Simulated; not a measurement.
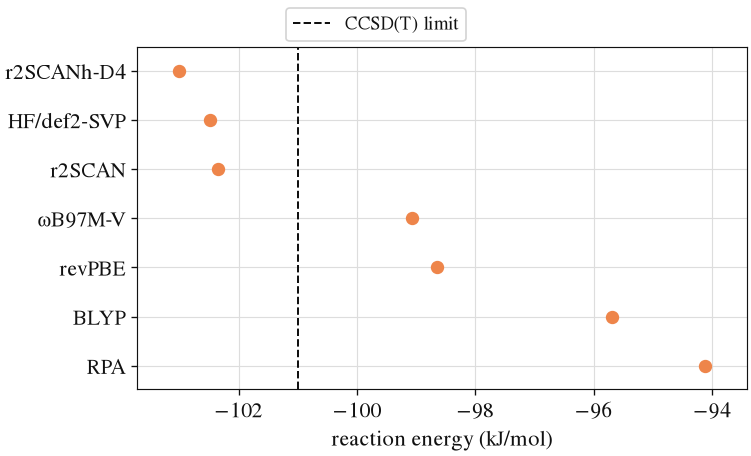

Electronic reaction energy of BSiH₄F (FB[SiH3]) + CH₆OSSi ([SiH3]OCS) → BSiH₄SF (FB[SiH2]S) + CH₆OSi (CO[SiH3]) (SMILES in brackets) at several levels (functionals in def2-TZVPP unless a basis is named), isolated molecules at PBE0-D4 triple-zeta geometries, minima by their frequencies, no zero-point or thermal terms. The line is frozen-core CCSD(T) at the basis limit (MP2 extrapolated from triple and quadruple zeta, plus CCSD(T) less MP2 in a smaller set). RPA holds a correlation term that converges slowly with the basis, so part of the distance to the limit is basis error. No dispersion term is added to r2SCAN, revPBE and BLYP. The distance of HF/def2-SVP to the limit includes basis error.

What do zero-point energy and temperature add?

Answer. Zero-point change 7.6 kJ/mol; at 298.15 K and 1 bar the CCSD(T) limit plus thermal terms gives an enthalpy of reaction of −93.0 and a free energy of −91.8 kJ/mol (harmonic PBE0-D4 modes, ideal gas).

Give the values.

Answer.
```csv
level,kJ/mol,less CCSD(T) limit
r2SCANh-D4,−103.0,−2.0
HF/def2-SVP,−102.5,−1.5
r2SCAN,−102.3,−1.3
ωB97M-V,−99.1,1.9
revPBE,−98.7,2.3
BLYP,−95.7,5.3
RPA,−94.1,6.9
CCSD(T) limit,−101.0,0.0
```

Note: one conformer of each flexible molecule.
